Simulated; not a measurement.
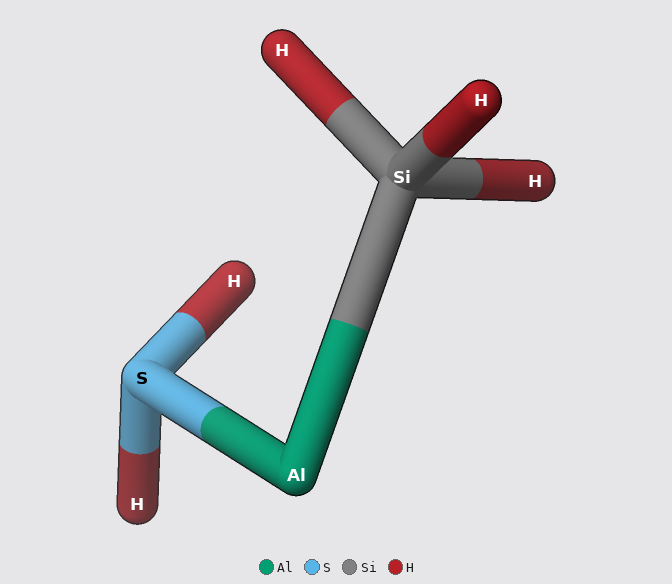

The computed structure is the end point of a PBE0-D4/def2-TZVP optimisation. No frequency run is at hand to confirm it as a minimum. Level of theory: RKS PBE0-D4/def2-TZVPP.

**Estimate the HOMO energy (Kohn–Sham orbital).**

−5.32 eV.

**Give the HOMO–LUMO gap at this level.**

3.46 eV.

**What is the dispersion correction?**

−16.3 kJ/mol.

Time and hardware: the PBE0-D4/def2-TZVPP run behind this (8 atoms in its input) took 2.8 s of wall time on 2 threads of Arm Neoverse V2. The host was shared, and the program was a development build.
